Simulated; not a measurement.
```xyz
10

B    -0.4179   -1.2630    0.6479
F     0.6609   -0.0441   -2.6724
F    -0.5081   -2.4633    0.1197
F    -0.7308   -1.0905    1.9199
H     0.4127   -0.2608   -1.7968
O    -0.0096   -0.2380   -0.1285
C     0.1205    1.0880    0.3895
H    -0.7281    1.3375    1.0263
H     0.1543    1.7606   -0.4651
H     1.0462    1.1735    0.9595
```

The product side of a reaction path; geometry: PBE0-D4/def2-TZVP.

These are results of RKS PBE0-D4/def2-TZVPP, not measurements.

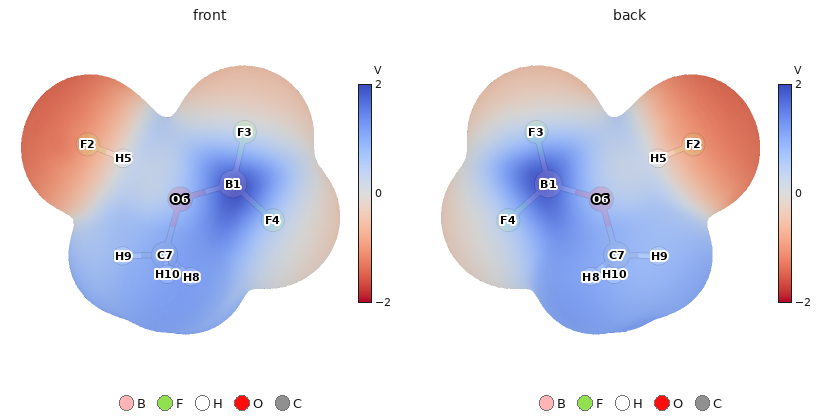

CH3BF2O···HF. The molecular electrostatic potential painted on the density surface at 0.001 e/bohr³, seen from the front and from behind; red is negative and blue positive.

Question: Describe the electrostatic potential map.

Answer: The most negative region (about −1.4 V) lies over F2, the most positive (about +1.8 V) over B1.

Timing: the PBE0-D4/def2-TZVPP run behind this (10 atoms in its input) took 1.4 s of wall time on 8 threads of Arm Neoverse V1. The host was shared, and the program was a development build.
